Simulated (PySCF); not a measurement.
## Geometry relaxation of Si₃NH₈O₃ (charge +1)

System: Si₃NH₈O₃, charge +1.
Method: PBE0-D3(BJ)/def2-SVP geometry optimisation, gas phase (PySCF 2.14.0).

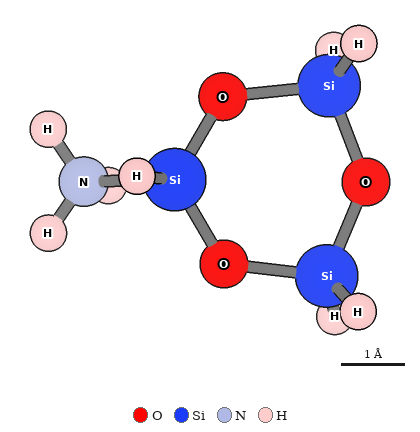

Figure 1. The starting structure (ball-and-stick view, seen on its broad side). Bond lengths as drawn: H–N 1.00 to 1.03 Å, H–Si 1.43 to 1.47 Å, N–Si 1.90 Å and O–Si 1.59 to 1.71 Å.

### Input file
```
{"job": {"xc": "PBE0", "basis": "def2-SVP", "d3": "d3bj", "grid": 2, "kind": "geom", "shake": 0.01}, "charge": 1, "multiplicity": 1}
O      0.532190     0.081197     1.244018
Si    -1.032100     0.312040     1.895710
O     -2.010016     0.510280     0.595251
Si    -1.815581     0.558333    -1.017987
O     -0.206413     0.305880    -1.302478
Si     0.988342     0.397013    -0.250426
N      1.996087    -1.166349    -0.656157
H     -1.281517    -0.970126     2.489768
H     -0.968598     1.573427     2.638728
H     -2.120314     1.901783    -1.452500
H     -2.454305    -0.643993    -1.562341
H      1.894470     1.506985    -0.403723
H      1.372264    -1.987224    -0.580014
H      2.324013    -1.125140    -1.604290
H      2.770553    -1.279477    -0.018888
```

The first line tells a small driver script what to run in PySCF; the rest is the geometry in Å.

Machine: 1 CPU thread, shared host.

Launch command:
```bash
OMP_NUM_THREADS=1 python <driver script> task.json out
```

### The program's output
```
step   0  E = -1152.60277070  max force = 0.026959
step   1  E = -1152.61429172  max force = 0.007554
step   2  E = -1152.61460354  max force = 0.001965
step   3  E = -1152.61476333  max force = 0.001673
step   4  E = -1152.61488003  max force = 0.002647
step   5  E = -1152.61502044  max force = 0.001983
step   6  E = -1152.61507152  max force = 0.000700
step   7  E = -1152.61508070  max force = 0.000298
optimisation converged
```

### Trajectory as extended XYZ (Å, eV, eV/Å), 7 of the 8 frames kept, from step=0 to step=7
```
15
Properties=species:S:1:pos:R:3:forces:R:3 step=0 energy=-31363.91892
O     0.5322    0.0812    1.2440   -0.1730   0.0293   0.7047
Si   -1.0321    0.3120    1.8957    0.4502   0.2845  -0.1264
O    -2.0100    0.5103    0.5952   -0.2008   0.1002   0.7821
Si   -1.8156    0.5583   -1.0180   -1.2944  -0.4400  -0.4891
O    -0.2064    0.3059   -1.3025    0.8523  -0.1221  -0.8570
Si    0.9883    0.3970   -0.2504    0.9179  -0.3260   0.0336
N     1.9961   -1.1663   -0.6562   -1.3863   0.2726   0.3637
H    -1.2815   -0.9701    2.4898   -0.3565  -0.5843   0.7664
H    -0.9686    1.5734    2.6387   -0.1026   0.0277   0.4080
H    -2.1203    1.9018   -1.4525   -0.3406   0.5104  -0.5055
H    -2.4543   -0.6440   -1.5623   -0.3592   0.0570  -0.3984
H     1.8945    1.5070   -0.4037    0.5132   0.3683  -0.1782
H     1.3723   -1.9872   -0.5800    0.2712   0.1627   0.0481
H     2.3240   -1.1251   -1.6043    0.5541  -0.1119  -0.9321
H     2.7706   -1.2795   -0.0189    0.6544  -0.2285   0.3801
15
Properties=species:S:1:pos:R:3:forces:R:3 step=1 energy=-31364.23242
O     0.5344    0.0907    1.2643   -0.0412   0.1014   0.0868
Si   -1.0306    0.3023    1.9435    0.1025   0.0536  -0.3885
O    -2.0044    0.5017    0.6098    0.0488   0.0100   0.0115
Si   -1.8765    0.5502   -1.0474    0.2565  -0.1358   0.2871
O    -0.1962    0.3084   -1.3144   -0.0931   0.0993  -0.0913
Si    1.0234    0.3961   -0.2508   -0.1838  -0.0541   0.0647
N     2.0370   -1.1495   -0.6744   -0.0586   0.0510  -0.0024
H    -1.3450   -0.9471    2.6540   -0.0499  -0.0686   0.0890
H    -1.0014    1.5319    2.7637   -0.0273  -0.0416   0.0147
H    -2.2269    1.8870   -1.5602   -0.0448   0.0347  -0.0444
H    -2.5769   -0.5907   -1.6719   -0.0133   0.0240  -0.0187
H     1.9856    1.4871   -0.4293    0.0714   0.0417  -0.0203
H     1.4342   -1.9763   -0.5950    0.0193  -0.1027   0.0201
H     2.3975   -1.1327   -1.6367    0.0246   0.0092   0.0114
H     2.8348   -1.2843   -0.0404   -0.0109  -0.0221  -0.0196
15
Properties=species:S:1:pos:R:3:forces:R:3 step=2 energy=-31364.24091
O     0.5407    0.1079    1.2650   -0.0232   0.0888   0.0517
Si   -1.0254    0.2999    1.9363    0.0282  -0.0339  -0.1011
O    -2.0000    0.4929    0.6083    0.0115   0.0015  -0.0187
Si   -1.8678    0.5480   -1.0443    0.0819  -0.0459   0.0822
O    -0.1903    0.3244   -1.3203   -0.0501   0.0944  -0.0388
Si    1.0250    0.4076   -0.2521   -0.0190  -0.0476   0.0123
N     2.0253   -1.1507   -0.6697   -0.0590  -0.0127  -0.0015
H    -1.3365   -0.9530    2.6541   -0.0058   0.0044   0.0137
H    -1.0191    1.5245    2.7618   -0.0033  -0.0092   0.0235
H    -2.2396    1.8827   -1.5560   -0.0126  -0.0076  -0.0140
H    -2.5602   -0.5929   -1.6771   -0.0095   0.0031  -0.0090
H     2.0008    1.4912   -0.4365    0.0088  -0.0209  -0.0048
H     1.4244   -1.9808   -0.5873    0.0296  -0.0141   0.0020
H     2.3891   -1.1378   -1.6308    0.0133   0.0035   0.0017
H     2.8228   -1.2891   -0.0366    0.0091  -0.0037   0.0006
15
Properties=species:S:1:pos:R:3:forces:R:3 step=4 energy=-31364.24843
O     0.5520    0.1672    1.2689    0.0250   0.0521  -0.0384
Si   -1.0207    0.2960    1.9267   -0.0443  -0.0366   0.1361
O    -1.9941    0.4648    0.5987   -0.0122  -0.0147   0.0017
Si   -1.8544    0.5435   -1.0485   -0.1007   0.0160  -0.1077
O    -0.1754    0.3824   -1.3295    0.0444   0.0536   0.0506
Si    1.0360    0.4360   -0.2541    0.0434  -0.0561  -0.0238
N     1.9977   -1.1550   -0.6553    0.0189  -0.0315   0.0029
H    -1.2956   -0.9698    2.6411    0.0082   0.0111  -0.0342
H    -1.0687    1.5051    2.7737    0.0110   0.0078  -0.0067
H    -2.2809    1.8661   -1.5516    0.0173  -0.0104   0.0075
H    -2.5104   -0.6082   -1.7019    0.0061  -0.0133   0.0149
H     2.0474    1.4844   -0.4508   -0.0044  -0.0207   0.0015
H     1.3939   -1.9825   -0.5675   -0.0061   0.0269  -0.0077
H     2.3687   -1.1550   -1.6140   -0.0081   0.0008  -0.0028
H     2.7936   -1.3002   -0.0212    0.0015   0.0151   0.0059
15
Properties=species:S:1:pos:R:3:forces:R:3 step=5 energy=-31364.25225
O     0.5600    0.2214    1.2715    0.0244   0.0205  -0.0324
Si   -1.0191    0.2909    1.9225   -0.0417  -0.0143   0.1020
O    -1.9904    0.4368    0.5895   -0.0112  -0.0181   0.0151
Si   -1.8464    0.5392   -1.0562   -0.0926   0.0186  -0.0877
O    -0.1622    0.4378   -1.3302    0.0501   0.0199   0.0475
Si    1.0491    0.4617   -0.2540    0.0235  -0.0258  -0.0248
N     1.9745   -1.1562   -0.6429    0.0461  -0.0201   0.0012
H    -1.2554   -0.9903    2.6223    0.0054  -0.0001  -0.0304
H    -1.1112    1.4873    2.7837    0.0096   0.0102  -0.0149
H    -2.3159    1.8498   -1.5509    0.0177  -0.0025   0.0093
H    -2.4610   -0.6284   -1.7226    0.0088  -0.0125   0.0160
H     2.0914    1.4762   -0.4599   -0.0044  -0.0067   0.0028
H     1.3596   -1.9746   -0.5504   -0.0167   0.0244  -0.0043
H     2.3480   -1.1686   -1.6007   -0.0130  -0.0014  -0.0012
H     2.7680   -1.3082   -0.0069   -0.0061   0.0078   0.0018
15
Properties=species:S:1:pos:R:3:forces:R:3 step=6 energy=-31364.25364
O     0.5646    0.2546    1.2731    0.0087   0.0008  -0.0052
Si   -1.0184    0.2863    1.9204   -0.0155   0.0015   0.0302
O    -1.9886    0.4170    0.5842   -0.0086  -0.0138   0.0113
Si   -1.8423    0.5353   -1.0613   -0.0360   0.0089  -0.0293
O    -0.1541    0.4723   -1.3275    0.0227   0.0003   0.0164
Si    1.0578    0.4788   -0.2530    0.0046  -0.0011  -0.0138
N     1.9608   -1.1547   -0.6358    0.0349  -0.0038  -0.0003
H    -1.2285   -1.0061    2.6071    0.0013  -0.0044  -0.0132
H    -1.1363    1.4757    2.7875    0.0044   0.0054  -0.0092
H    -2.3359    1.8384   -1.5502    0.0084   0.0015   0.0044
H    -2.4274   -0.6441   -1.7338    0.0047  -0.0059   0.0079
H     2.1172    1.4738   -0.4632   -0.0027   0.0019   0.0021
H     1.3346   -1.9638   -0.5401   -0.0130   0.0124  -0.0002
H     2.3334   -1.1756   -1.5937   -0.0085  -0.0023  -0.0005
H     2.7522   -1.3130    0.0011   -0.0054  -0.0013  -0.0008
15
Properties=species:S:1:pos:R:3:forces:R:3 step=7 energy=-31364.25389
O     0.5659    0.2628    1.2737   -0.0005  -0.0035   0.0034
Si   -1.0185    0.2835    1.9200    0.0019   0.0047  -0.0015
O    -1.9889    0.4093    0.5831   -0.0060  -0.0087   0.0031
Si   -1.8417    0.5327   -1.0623   -0.0013   0.0031  -0.0005
O    -0.1519    0.4810   -1.3256    0.0028  -0.0038   0.0007
Si    1.0606    0.4848   -0.2521   -0.0023   0.0048  -0.0034
N     1.9583   -1.1521   -0.6346    0.0153   0.0036  -0.0001
H    -1.2206   -1.0127    2.6013   -0.0005  -0.0028  -0.0017
H    -1.1429    1.4722    2.7872    0.0007   0.0009  -0.0025
H    -2.3407    1.8342   -1.5493    0.0015   0.0011   0.0008
H    -2.4171   -0.6509   -1.7357    0.0009  -0.0012   0.0014
H     2.1225    1.4770   -0.4624   -0.0014   0.0028   0.0012
H     1.3263   -1.9565   -0.5378   -0.0057   0.0043   0.0008
H     2.3290   -1.1761   -1.5931   -0.0033  -0.0016  -0.0001
H     2.7489   -1.3144    0.0022   -0.0021  -0.0035  -0.0014
```

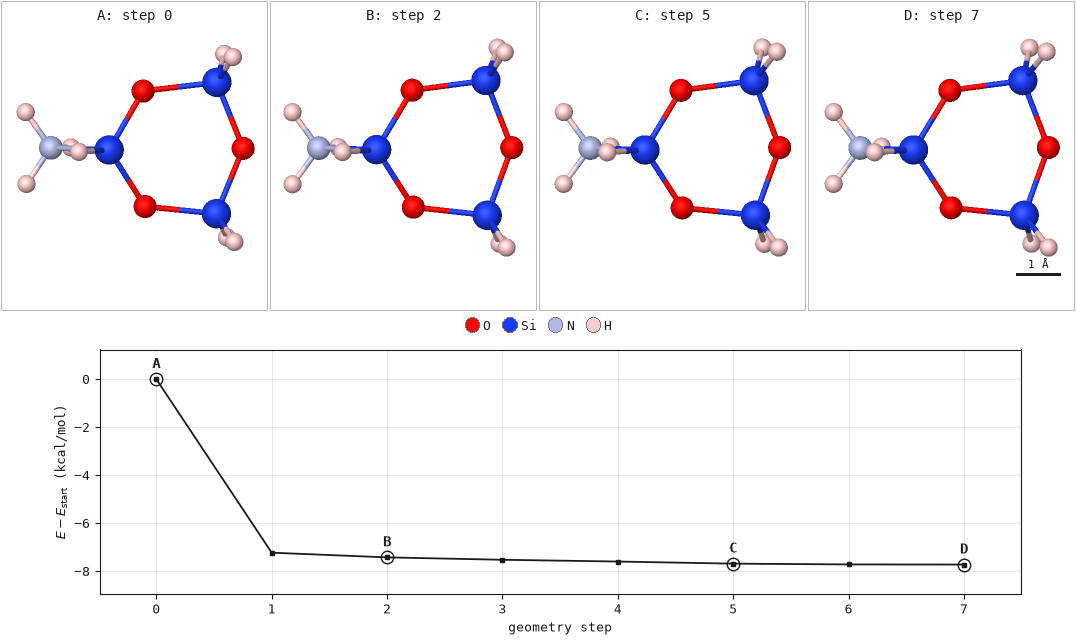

Figure 2. Frames of the relaxation (ball-and-stick view, seen at a tilt) above the curves, on which the letters mark them (steps are counted from 0).

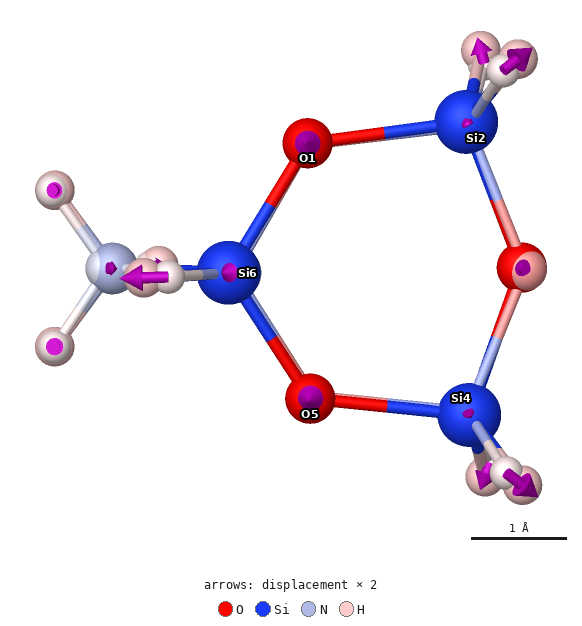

Figure 3. Start (faint) and end (solid) with the displacements as pink arrows, magnified 2 times (ball-and-stick view, seen at a tilt). The two geometries are laid on each other by the best rigid fit. The energy falls by 7.72 kcal/mol in 7 geometry steps. Largest force component: 1.4 eV/Å at the start, 0.015 eV/Å at the end. The atom that moves furthest after the best rigid fit is H12 (0.26 Å). By element the largest moves are H 0.26 Å, O 0.19 Å, Si 0.11 Å, N 0.06 Å. Among the contacts that change: Si4–O5 1.654 → 1.711 Å, Si2–H8 1.435 → 1.478 Å, Si4–H10 1.444 → 1.477 Å, O3–Si4 1.626 → 1.657 Å. Among the angles that change: H8–Si2–H9 124.5° → 115.1°, H10–Si4–H11 124.0° → 115.1°, O1–Si2–H8 101.3° → 106.9°. (Atoms are counted from 1 in the order of the input.)

### Summary

- outcome: converged
- total energy: −1152.615081 hartree
- point group: Cs
- wall time: 2.2 min
- peak memory: 0.85 GiB

Hardware: one thread of Arm Neoverse V1. The machine was shared with other jobs.
